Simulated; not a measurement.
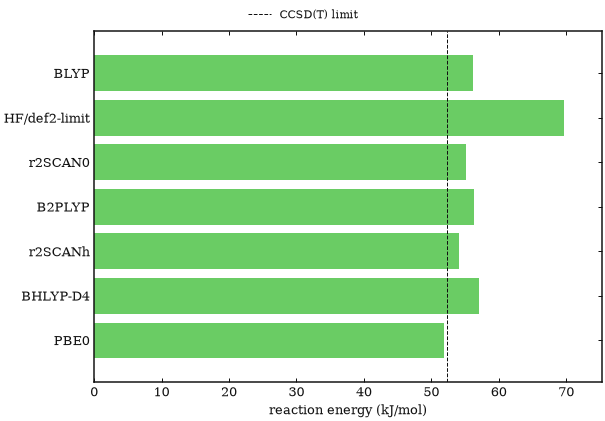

Electronic reaction energy of AlHCl₂ ([Cl][AlH][Cl]) + CH₄S (CS) → CH₄AlClS (C[S][AlH][Cl]) + HCl (Cl) (SMILES in brackets) at several levels (functionals in def2-TZVPP unless a basis is named), isolated molecules at PBE0-D4 triple-zeta geometries, minima by their frequencies, no zero-point or thermal terms. The line is frozen-core CCSD(T) at the basis limit (MP2 extrapolated from triple and quadruple zeta, plus CCSD(T) less MP2 in a smaller set). B2PLYP holds a correlation term that converges slowly with the basis, so part of the distance to the limit is basis error. No dispersion term is added to BLYP, r2SCAN0, B2PLYP, r2SCANh and PBE0.

### What do zero-point energy and temperature add?

Zero-point change −3.7 kJ/mol; at 298.15 K and 1 bar the CCSD(T) limit plus thermal terms gives an enthalpy of reaction of 51.6 and a free energy of 54.4 kJ/mol (harmonic PBE0-D4 modes, ideal gas).

### Give the values.

| level | kJ/mol | less CCSD(T) limit |
| --- | --- | --- |
| BLYP | 56.2 | 3.8 |
| HF/def2-limit | 69.7 | 17.4 |
| r2SCAN0 | 55.2 | 2.9 |
| B2PLYP | 56.3 | 4.0 |
| r2SCANh | 54.2 | 1.8 |
| BHLYP-D4 | 57.1 | 4.8 |
| PBE0 | 51.9 | −0.4 |
| CCSD(T) limit | 52.3 | 0.0 |

Known limits of this run: one conformer of each flexible molecule.
